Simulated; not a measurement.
# Li3GaC: one candidate of a structure search, part 3 of 3

Aim: relax a trial structure of Li3GaC and see where it ends.

DFT PBE, scalar-relativistic, plane waves, PAW. Earlier steps stand in the parts before.

## (5) Spin check on a coarse mesh

The input, input.yaml:

```yaml
crystal:
  lattice:
    - [4.0976966637, 0.0, 0.0]
    - [0.0, 4.0976966637, 0.0]
    - [0.0, 0.0, 4.0976966637]
  atoms:
    - { symbol: Li, position: [0.5, 0.0, 0.0] }
    - { symbol: Li, position: [0.0, 0.5, 0.0] }
    - { symbol: Li, position: [0.0, 0.0, 0.5] }
    - { symbol: Ga, position: [0.5, 0.5, 0.5] }
    - { symbol: C, position: [0.0, 0.0, 0.0], spin: 1.0 }
basis:
  ecutwfc: 420
kpoints:
  mp_grid: { grid: [4, 4, 4] }
hamiltonian:
  xc: pbe
scf:
  occupations: { method: gaussian, width: 0.1 }
  lower_state_search: "off"
output:
  forces: true
  stress: true
  eigenvalues: true
  populations: true
magnetization:
  spin_polarized: true
```

The run is started by

```console
> dft run input.yaml --threads 1 --pin off --max-ram 2560MiB --backend cpu --events-out ev --progress --plain --runs-dir out
```

Output, cut to the lines that bear on the results:

```text
[...]
SCF converged after 18 iterations
Magnetization: 0.0344 μB (13.0172 up, 12.9828 down)
Absolute magnetization: 0.1877 μB (∫|ρ↑−ρ↓|, with the PAW one-centre terms)
Spin contamination: 0.0148 ħ² per cell (⟨S²⟩ above its minimum at these occupations)
[...]
  k-point 0 ↑: bands = ["-40.3230", "-40.2820", "-40.2820", "-10.6546", "-10.6546", "-10.6381", "-10.6381", "-10.6381", "-4.7361", "-0.9879", "2.6668", "2.6668", "2.6668", "7.6879", "7.6879", "7.6879", "9.6213", "9.6213", "12.8816"]
[...]
--- Löwdin populations: 5 sites ---
  site symbol       q [e]    m [muB]
     0     Li      2.3229    -0.0010
     1     Li      2.3229    -0.0010
     2     Li      2.3229    -0.0010
     3     Ga     13.4970    -0.0775
     4      C      5.3354     0.1189
  spilling = 0.007652 (of n_electrons = 26.000000)
```

It took 9.6 s on 1 thread of Intel Xeon at 2.50GHz (Skylake/Cascade Lake), shared host; peak memory 0.34 GiB.

Per atom:

| atom | moment in the atom's sphere (μB) | Löwdin electrons |
| --- | --- | --- |
| Li1 | 0.00 | 2.32 |
| Li2 | 0.00 | 2.32 |
| Li3 | 0.00 | 2.32 |
| Ga4 | -0.02 | 13.50 |
| C5 | 0.07 | 5.34 |

The Löwdin counts miss 0.20 of the 26 electrons, which the atomic orbitals do not span, so they are no charges.

The same cell is solved with trial moments on C. The largest site moment that stays is 0.07 μB and the cell's total 0.03 μB. The workflow keeps spin only above 0.25 μB on a site, so the next run goes without spin.

## (6) Final relaxation

The end of the coarse run is made exact in the group found at a tolerance of 0.06 Å and reduced to its primitive cell, now 5 atoms.

The input, input.yaml:

```yaml
crystal:
  lattice:
    - [4.0976966637, 0.0, 0.0]
    - [0.0, 4.0976966637, 0.0]
    - [0.0, 0.0, 4.0976966637]
  atoms:
    - { symbol: Li, position: [0.5, 0.0, 0.0] }
    - { symbol: Li, position: [0.0, 0.5, 0.0] }
    - { symbol: Li, position: [0.0, 0.0, 0.5] }
    - { symbol: Ga, position: [0.5, 0.5, 0.5] }
    - { symbol: C, position: [0.0, 0.0, 0.0] }
basis:
  ecutwfc: 420
kpoints:
  mp_grid: { grid: [10, 10, 10] }
hamiltonian:
  xc: pbe
scf:
  occupations: { method: gaussian, width: 0.1 }
output:
  forces: true
  stress: true
  eigenvalues: true
  write_density: true
  write_potential: true
  elf: true
  volumetric_format: npy
relax:
  adjacent_minimum: "off"
  f_tol: 0.01
  max_steps: 80
  cell: { stress_tol: 0.05 }
```

The run is started by

```console
> dft run input.yaml --threads 1 --pin off --max-ram 2560MiB --backend cpu --events-out ev --progress --plain --runs-dir out
```

Output:

```text
Warning: RAYON_NUM_THREADS=1 ignored (pool sized by the plan → 1); use --threads N
[... 10 set-up lines as earlier in the session ...]
Crystal: 5 atoms, lattice volume = 68.805 Å³
Basis set: ecut = 420 eV, 1357 PW (Γ), exchange–correlation on 60×60×60 points (8 copies of the dense FFT grid, shifted against one another)
Bands: 18, of which v1, the nominal top of the filled ones, is band 13 counted from 1 (12 counted from 0)
Symmetry: 48 space group operations
Space group: Pm-3m (ITA 221), of the structure as read, at distance tolerance 4.1e-5 Å
k-points: 56 of 1000
[... 10 set-up lines as earlier in the session ...]
SCF iter   1: F=—  HF=-4646.188496 eV  |F-HF|=—  |Δ(HF+E_count)|=         —  Δρ=4.65e-3  dr2=2.77e-2  ethr=1.77e-3  ⟨swp⟩=5.6  Hψ=4674  notcnv=0
preconditioner: auto → Kerker (q_TF=auto, 2.320 Å⁻¹)  [metal: Δε(μ)=0.016 eV  Ē_g=13.062 eV  σ=0.100 eV  W_gap=0.09  n_scr=18 (ndim 8)  ℏωp=20.0 eV  f_vac=0.000  D(μ)=1.58/eV (n_scr^D=6)]
SCF iter   2: F=—  HF=-4646.184804 eV  |F-HF|=—  |Δ(HF+E_count)|=   3.69e-3  Δρ=2.26e-3  dr2=6.51e-3  ethr=1.07e-4  ⟨swp⟩=1.0  Hψ=1456  notcnv=0
SCF iter   3: F=—  HF=-4646.184094 eV  |F-HF|=—  |Δ(HF+E_count)|=   7.10e-4  Δρ=7.76e-4  dr2=3.64e-4  ethr=2.50e-5  ⟨swp⟩=2.0  Hψ=1501  notcnv=0
SCF iter   4: F=—  HF=-4646.183776 eV  |F-HF|=—  |Δ(HF+E_count)|=   3.18e-4  Δρ=2.32e-4  dr2=4.49e-5  ethr=1.40e-6  ⟨swp⟩=2.0  Hψ=1402  notcnv=0
SCF iter   5: F=—  HF=-4646.183653 eV  |F-HF|=—  |Δ(HF+E_count)|=   1.23e-4  Δρ=1.02e-4  dr2=3.72e-6  ethr=1.73e-7  ⟨swp⟩=2.0  Hψ=1509  notcnv=0
SCF iter   6: F=-4646.183651 eV  HF=-4646.183651 eV  |F-HF|=3.89e-8  |Δ(HF+E_count)|=   2.77e-6  Δρ=1.42e-5  dr2=9.91e-8  ethr=3.85e-10  ⟨swp⟩=8.7  Hψ=6216  notcnv=0
SCF 1 converged in 6 iterations: F = -4646.183651 eV  dr2 = 9.91e-8
relax step   1: F+E_penalty+E_count = -4646.18365059 eV  Δ(F+E_penalty+E_count) = +0.000e0 eV  max|allowed force component| = 2.403e-29 eV/Å  Δτ_max = 0.0000 Å  P = -0.163 GPa  Ω = 68.805 Å³  (6 SCF iters, dr2 threshold 1.00e-7 eV, accepted)
Crystal: 5 atoms, lattice volume = 68.632 Å³
[... 2 set-up lines as earlier in the session ...]
iter 1 solved again at ethr=8.61e-7 eV; its pass at ethr=3.10e-3 eV (dr2=2.24e-4 eV) is discarded
SCF iter   1: F=—  HF=-4646.184018 eV  |F-HF|=—  |Δ(HF+E_count)|=         —  Δρ=3.55e-4  dr2=2.26e-4  ethr=8.61e-7  ⟨swp⟩=1.0  Hψ=4680  notcnv=0
preconditioner: auto → Kerker (q_TF=auto, 2.321 Å⁻¹)  [metal: Δε(μ)=0.030 eV  Ē_g=13.009 eV  σ=0.100 eV  W_gap=0.17  n_scr=18 (ndim 8)  ℏωp=20.0 eV  f_vac=0.000  D(μ)=1.71/eV (n_scr^D=6)]
SCF iter   2: F=—  HF=-4646.183994 eV  |F-HF|=—  |Δ(HF+E_count)|=   2.32e-5  Δρ=1.80e-4  dr2=6.25e-5  ethr=8.61e-7  ⟨swp⟩=1.0  Hψ=1008  notcnv=0
SCF iter   3: F=—  HF=-4646.183857 eV  |F-HF|=—  |Δ(HF+E_count)|=   1.37e-4  Δρ=2.87e-5  dr2=8.24e-7  ethr=2.40e-7  ⟨swp⟩=1.8  Hψ=1056  notcnv=0
SCF iter   4: F=—  HF=-4646.183857 eV  |F-HF|=—  |Δ(HF+E_count)|=   9.88e-8  Δρ=1.54e-5  dr2=1.49e-7  ethr=3.17e-9  ⟨swp⟩=2.0  Hψ=1546  notcnv=0
iter 5 did not close the SCF: its close was put off for the readings that it lacked (scf_convergence_deferred on its scf_iter line)
SCF iter   5: F=-4646.183857 eV  HF=-4646.183857 eV  |F-HF|=1.40e-8  |Δ(HF+E_count)|=   8.29e-8  Δρ=5.24e-6  dr2=2.44e-8  ethr=5.75e-10  ⟨swp⟩=2.0  Hψ=1577  notcnv=0
SCF iter   6: F=-4646.183857 eV  HF=-4646.183857 eV  |F-HF|=8.99e-10  |Δ(HF+E_count)|=  9.95e-10  Δρ=1.29e-6  dr2=1.98e-9  ethr=9.40e-11  ⟨swp⟩=4.2  Hψ=4755  notcnv=0
SCF 2 converged in 6 iterations: F = -4646.183857 eV  dr2 = 1.98e-9
relax step   2: F+E_penalty+E_count = -4646.18385707 eV  Δ(F+E_penalty+E_count) = -2.065e-4 eV  max|allowed force component| = 1.511e-29 eV/Å  Δτ_max = 0.0000 Å  P = -0.063 GPa  Ω = 68.632 Å³  energy of the carried Pulay correction = +8.454e-5 eV  (6 SCF iters, dr2 threshold 6.61e-8 eV, accepted)
Crystal: 5 atoms, lattice volume = 68.523 Å³
iter 1 solved again at ethr=3.52e-7 eV; its pass at ethr=3.10e-3 eV (dr2=9.14e-5 eV) is discarded
SCF iter   1: F=—  HF=-4646.184075 eV  |F-HF|=—  |Δ(HF+E_count)|=         —  Δρ=2.27e-4  dr2=9.23e-5  ethr=3.52e-7  ⟨swp⟩=1.0  Hψ=4680  notcnv=0
preconditioner: auto → Kerker (q_TF=auto, 2.321 Å⁻¹)  [metal: Δε(μ)=0.032 eV  Ē_g=13.015 eV  σ=0.100 eV  W_gap=0.18  n_scr=18 (ndim 8)  ℏωp=20.1 eV  f_vac=0.000  D(μ)=1.72/eV (n_scr^D=6)]
SCF iter   2: F=—  HF=-4646.183938 eV  |F-HF|=—  |Δ(HF+E_count)|=   1.37e-4  Δρ=1.13e-4  dr2=2.49e-5  ethr=3.52e-7  ⟨swp⟩=1.0  Hψ=1008  notcnv=0
SCF iter   3: F=—  HF=-4646.183935 eV  |F-HF|=—  |Δ(HF+E_count)|=   2.82e-6  Δρ=1.64e-5  dr2=3.56e-7  ethr=9.56e-8  ⟨swp⟩=1.5  Hψ=1041  notcnv=0
SCF iter   4: F=—  HF=-4646.183932 eV  |F-HF|=—  |Δ(HF+E_count)|=   2.80e-6  Δρ=1.07e-5  dr2=4.83e-8  ethr=1.37e-9  ⟨swp⟩=2.0  Hψ=1555  notcnv=0
iter 5 did not close the SCF: its close was put off for the readings that it lacked (scf_convergence_deferred on its scf_iter line)
SCF iter   5: F=-4646.183932 eV  HF=-4646.183932 eV  |F-HF|=8.46e-10  |Δ(HF+E_count)|=   5.39e-8  Δρ=2.50e-6  dr2=3.21e-9  ethr=1.86e-10  ⟨swp⟩=2.0  Hψ=1575  notcnv=0
SCF iter   6: F=-4646.183932 eV  HF=-4646.183932 eV  |F-HF|=7.46e-11  |Δ(HF+E_count)|=   1.48e-9  Δρ=7.48e-7  dr2=3.08e-10  ethr=1.24e-11  ⟨swp⟩=4.6  Hψ=4892  notcnv=0
SCF 3 converged in 6 iterations: F = -4646.183932 eV  dr2 = 3.08e-10
relax step   3: F+E_penalty+E_count = -4646.18393238 eV  Δ(F+E_penalty+E_count) = -7.531e-5 eV  max|allowed force component| = 4.865e-30 eV/Å  Δτ_max = 0.0000 Å  P = +0.000 GPa  Ω = 68.523 Å³  energy of the carried Pulay correction = +1.383e-4 eV  (6 SCF iters, dr2 threshold 1.00e-8 eV, accepted)
[... 1 set-up line as earlier in the session ...]
iter 1 solved again at ethr=4.37e-8 eV; its pass at ethr=3.10e-3 eV (dr2=1.14e-5 eV) is discarded
SCF iter   1: F=—  HF=-4646.183941 eV  |F-HF|=—  |Δ(HF+E_count)|=         —  Δρ=7.99e-6  dr2=8.27e-9  ethr=4.37e-8  ⟨swp⟩=2.8  Hψ=6896  notcnv=0
preconditioner: auto → Kerker (q_TF=auto, 2.321 Å⁻¹)  [metal: Δε(μ)=0.032 eV  Ē_g=13.016 eV  σ=0.100 eV  W_gap=0.18  n_scr=18 (ndim 8)  ℏωp=20.1 eV  f_vac=0.000  D(μ)=1.73/eV (n_scr^D=6)]
SCF iter   2: F=—  HF=-4646.183815 eV  |F-HF|=—  |Δ(HF+E_count)|=   1.26e-4  Δρ=4.66e-6  dr2=7.04e-9  ethr=3.18e-11  ⟨swp⟩=3.0  Hψ=1925  notcnv=0
SCF iter   3: F=—  HF=-4646.183815 eV  |F-HF|=—  |Δ(HF+E_count)|=   5.16e-9  Δρ=2.14e-6  dr2=1.14e-9  ethr=2.71e-11  ⟨swp⟩=1.9  Hψ=1162  notcnv=0
SCF iter   4: F=—  HF=-4646.183815 eV  |F-HF|=—  |Δ(HF+E_count)|=   1.64e-9  Δρ=2.88e-7  dr2=7.39e-11  ethr=4.40e-12  ⟨swp⟩=2.1  Hψ=1338  notcnv=0
iter 5 did not close the SCF: its close was put off for the readings that it lacked (scf_convergence_deferred on its scf_iter line)
SCF iter   5: F=-4646.183815 eV  HF=-4646.183815 eV  |F-HF|=6.37e-12  |Δ(HF+E_count)|=  1.27e-11  Δρ=1.26e-7  dr2=1.02e-11  ethr=1.00e-12  ⟨swp⟩=2.0  Hψ=1286  notcnv=0
SCF iter   6: F=-4646.183815 eV  HF=-4646.183815 eV  |F-HF|=9.09e-13  |Δ(HF+E_count)|=  1.82e-12  Δρ=3.60e-8  dr2=9.24e-13  ethr=1.00e-12  ⟨swp⟩=3.1  Hψ=3572  notcnv=0
SCF 4 converged in 6 iterations: F = -4646.183815 eV  dr2 = 9.24e-13
relax step   4: F+E_penalty+E_count = -4646.18381459 eV  Δ(F+E_penalty+E_count) = +1.178e-4 eV  max|allowed force component| = 1.164e-29 eV/Å  Δτ_max = 0.0000 Å  P = -0.002 GPa  Ω = 68.523 Å³  stress off target by 2.00e-3 GPa  SCF on the basis re-selected at this cell (its energy is not comparable with the rows above)  (6 SCF iters)
basis re-selected at this cell: Δ(F+E_penalty+E_count) = +1.178e-4 eV, ΔP = -0.002 GPa vs the last step (what re-selecting the basis moved, of the pressure what is left beyond the Pulay correction that the steps carried, after the strain that the cell walked since its last selection, with what the two solves' SCF thresholds leave and, on support functions, any second-order correction that the steps lacked; it is no measure of the basis error at this ecutwfc). This SCF's stress stands 2.00e-3 GPa from its target on what of the cell is left free (relax.cell.stress_tol is 5.00e-2 GPa) and its largest allowed force component is 1.16e-29 eV/Å (relax.f_tol is 1.00e-2 eV/Å): within both
SCF converged after 6 iterations
Free energy (F): -4646.183815 eV
Harris-Foulkes:  -4646.183815 eV  (|F-HF|=9.09e-13)
Internal energy: -4646.175190 eV  (E = F + TS)
E sigma→0 (E₀):  -4646.179502 eV
Entropy (-TS):   -0.008625 eV (-1.725 meV/atom)
Fermi energy:    4.234062 eV
--- Per-component energies (eV) ---
  E_band       = -340.614854
  E_kinetic    = 263.955486
  E_local      = -2556.259911  (includes V_loc(G=0)·N_el)
  E_nonlocal   = 348.894293
  E_hartree    = 1102.662389
  E_xc         = -148.187677
  E_vxc        = -157.020238  (∫ρ·V_xc dr)
  E_paw        = -2144.847118  (= ΣΔE_a)
  E_vpaw       = -445.509278  (= ΣTr[D̂ρ^β])
  E_aug_tail   = 0.000011  (compensation charges beyond the density's cutoff)
  E_ewald      = -1512.392662
  E_smearing   = -0.008625  (= −TS)
  E_closure    = -0.000000  (closes the sum)
  Σ components = -4646.183815   (vs F -4646.183815, Δ=0.00e0)
--- Forces (eV/Å), atoms counted from 1 ---
  atom   1  Li     0.00000000     0.00000000    -0.00000000
  atom   2  Li    -0.00000000    -0.00000000    -0.00000000
  atom   3  Li    -0.00000000     0.00000000     0.00000000
  atom   4  Ga     0.00000000    -0.00000000     0.00000000
  atom   5  C      0.00000000     0.00000000     0.00000000
  max |Σ_I F_I| component: 1.54e-29 eV/Å
--- Stress (GPa, compression-positive) ---
       -0.001999      -0.000000       0.000000
       -0.000000      -0.001999      -0.000000
        0.000000      -0.000000      -0.001999
  P = ⅓ Tr σ = -0.0020 GPa (-0.020 kbar)
--- Band table (eV; the first three rows and the last of 56) ---
  k-point 0: bands = ["-40.2967", "-40.2551", "-40.2551", "-10.6014", "-10.6014", "-10.5845", "-10.5845", "-10.5845", "-4.6987", "-0.9535", "2.7020", "2.7020", "2.7020", "7.7289", "7.7289", "7.7289", "9.6221", "9.6221"]
  k-point 1: bands = ["-40.2958", "-40.2560", "-40.2551", "-10.6015", "-10.5998", "-10.5851", "-10.5851", "-10.5844", "-4.6655", "-1.0606", "2.7583", "2.7583", "2.8099", "7.2682", "7.6419", "7.6419", "9.5822", "10.1477"]
  k-point 2: bands = ["-40.2932", "-40.2585", "-40.2550", "-10.6016", "-10.5958", "-10.5867", "-10.5867", "-10.5843", "-4.5726", "-1.3290", "2.9174", "2.9174", "3.0884", "6.4831", "7.3850", "7.3850", "9.4817", "11.0946"]
  k-point 55: bands = ["-40.2685", "-40.2685", "-40.2685", "-10.5944", "-10.5944", "-10.5944", "-10.5758", "-10.5758", "-4.3110", "-0.0169", "3.1608", "3.1608", "3.1608", "3.7502", "3.7502", "3.7502", "12.9995", "12.9995"]
--- Relaxed structure (3 steps of the walk, 3 accepted, 1 SCFs on fresh bases) ---
  F+E_penalty+E_count = -4646.18381459 eV   max|allowed force component| = 1.164e-29 eV/Å   (the final SCF, on the basis selected at the relaxed cell)
  cell:  # Å, volume = 68.5225 Å³
    - [4.092082873126389, -2.848771376072786e-34, 5.055566104016494e-34]
    - [-2.848771376072786e-34, 4.092082873126389, 1.2037062152420224e-35]
    - [5.135813185032629e-34, 1.2037062152420224e-35, 4.092082873126389]
  atoms:
    - { symbol: Li, position: [0.5, -1.1750076338317611e-35, -2.7416844789300344e-36] }
    - { symbol: Li, position: [1.0575068704280971e-35, 0.5, -2.7416844789371614e-36] }
    - { symbol: Li, position: [-3.6425236648913257e-35, -1.1750076338268635e-35, 0.5] }
    - { symbol: Ga, position: [0.5, 0.5, 0.5] }
    - { symbol: C, position: [-5.405035115619545e-35, -2.2922773834796703e-46, -1.2533414760819974e-35] }
```

Run time: 43 s. Hardware: 1 thread of Intel Xeon at 2.50GHz (Skylake/Cascade Lake), shared host; peak memory 0.41 GiB.

Step by step:

| step | energy from step 1 (eV/cell) | largest force component (eV/Å) | pressure (GPa) | volume (Å³) |
| --- | --- | --- | --- | --- |
| 1 | 0.0000 | 0.0000 | -0.16 | 68.80 |
| 2 | -0.0002 | 0.0000 | -0.06 | 68.63 |
| 3 | -0.0003 | 0.0000 | 0.00 | 68.52 |
| 4 | -0.0002 | 0.0000 | 0.00 | 68.52 |

Step 1 is the start. Step 4 repeats the geometry before it on a plane-wave basis chosen anew for that cell, so its energy need not be comparable with the rows above.

|  | before | after | change |
| --- | --- | --- | --- |
| a (Å) | 4.098 | 4.092 | -0.1 % |
| b (Å) | 4.098 | 4.092 | -0.1 % |
| c (Å) | 4.098 | 4.092 | -0.1 % |
| volume (Å³/atom) | 13.76 | 13.70 | -0.4 % |
| shortest distance (Å) | 2.049 | 2.046 | -0.1 % |
| space group (0.01 Å) | Pm-3m | Pm-3m | same |

The run keeps the 48 symmetry operations of the start, so it could not have lowered the symmetry.

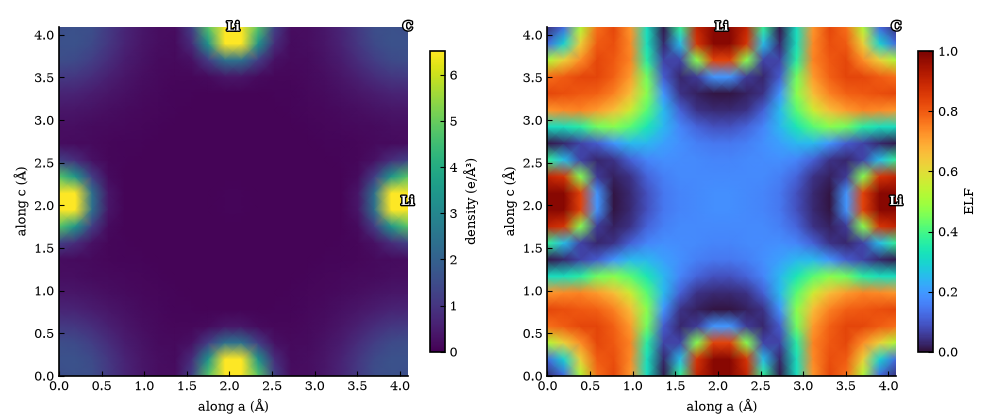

Density (left) and ELF (right) in a lattice plane of the grid's cell (edges 4.09 and 4.09 Å, at 1.000 of the third edge), which holds Li and C. Only atoms in the plane are labelled; the density scale stops at 6.52 e/Å³. Both are smooth fields of the valence electrons: close to the nuclei they are not physical.

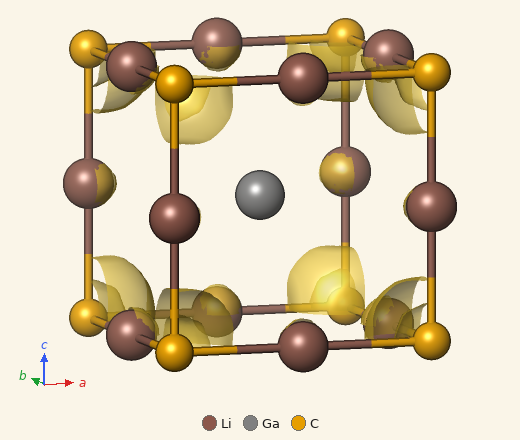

Surface of ELF = 0.77, drawn in one cell.

Maxima of ELF outside the ion cores: 0.83 in the shell around C, 0.7 Å from C.

## (7) Changed: n_extra_bands 16, scf.algorithm direct_min

The input, input.yaml:

```yaml
crystal:
  lattice:
    - [4.0920828731, 0.0, 0.0]
    - [0.0, 4.0920828731, 0.0]
    - [0.0, 0.0, 4.0920828731]
  atoms:
    - { symbol: Li, position: [0.5, 0.0, 0.0] }
    - { symbol: Li, position: [0.0, 0.5, 0.0] }
    - { symbol: Li, position: [0.0, 0.0, 0.5] }
    - { symbol: Ga, position: [0.5, 0.5, 0.5] }
    - { symbol: C, position: [0.0, 0.0, 0.0] }
basis:
  ecutwfc: 420
kpoints:
  mp_grid: { grid: [10, 10, 10] }
hamiltonian:
  xc: pbe
scf:
  occupations: { method: gaussian, width: 0.1 }
  n_extra_bands: 16
  algorithm: direct_min
output:
  forces: true
  eigenvalues: true
  stress: true
```

The run is started by

```console
> dft run input.yaml --threads 1 --pin off --max-ram 2560MiB --backend cpu --events-out ev --progress --plain --runs-dir out
```

Output, cut to the lines that bear on the results:

```text
Warning: RAYON_NUM_THREADS=1 ignored (pool sized by the plan → 1); use --threads N
scf.n_extra_bands = 16 over 13 filled bands (N_el = 26.0): the run solves 29 bands
[...]
[... 4 set-up lines as earlier in the session ...]
[...]
  atom   2  Li     0.00000000     0.00000000     0.00000000
  atom   3  Li     0.00000000    -0.00000000    -0.00000000
  atom   4  Ga     0.00000000     0.00000000     0.00000000
  atom   5  C      0.00000000    -0.00000000     0.00000000
[...]
--- Stress (GPa, compression-positive) ---
       -0.002012       0.000000       0.000000
        0.000000      -0.002012       0.000000
        0.000000       0.000000      -0.002012
  P = ⅓ Tr σ = -0.0020 GPa (-0.020 kbar)
--- Band table (eV; the first three rows and the last of 56) ---
[...]
```

Run time: 24 s. Hardware: 1 thread of Intel Xeon at 2.50GHz (Skylake/Cascade Lake), shared host; peak memory 0.53 GiB.

| run | ending | energy change | pressure (GPa) | gap (eV) | force (eV/Å) | cycles | time |
| --- | --- | --- | --- | --- | --- | --- | --- |
| step 6 | converged | 0 | 0.0 | 0.00 | 0.00 | - | 43 s |
| variant | converged | 0.0 meV/atom | 0.0 | 0.00 | 0.00 | 5 | 24 s |

The changed band count and solver doesn't alter the result here (within 0.5 meV/atom).

## (8) Summary of results

This closing draws on all 3 parts. Changes of volume or cell count from the first structure of part 1.

```
                              quantity                                                                      value
symmetry at the end (tolerance 0.05 Å)                                                space group Pm-3m (No. 221)
                     conventional cell  a = 4.092 Å, b = 4.092 Å, c = 4.092 Å, α = 90.00°, β = 90.00°, γ = 90.00°
                                volume                                                              13.70 Å³/atom
              energy over the elements                                                              +0.37 eV/atom
                       gap on the mesh                                                               none (metal)
```

What this shows: The symmetry goes from space group P4/mbm (No. 127) to space group Pm-3m (No. 221), and the volume per atom shrinks by 17.8 % from the first guess. The formation energy is positive, so the separate elements lie lower. No finished test with a distortion of lower symmetry is shown, so the end may be a saddle point. Other magnetic orders were not searched.
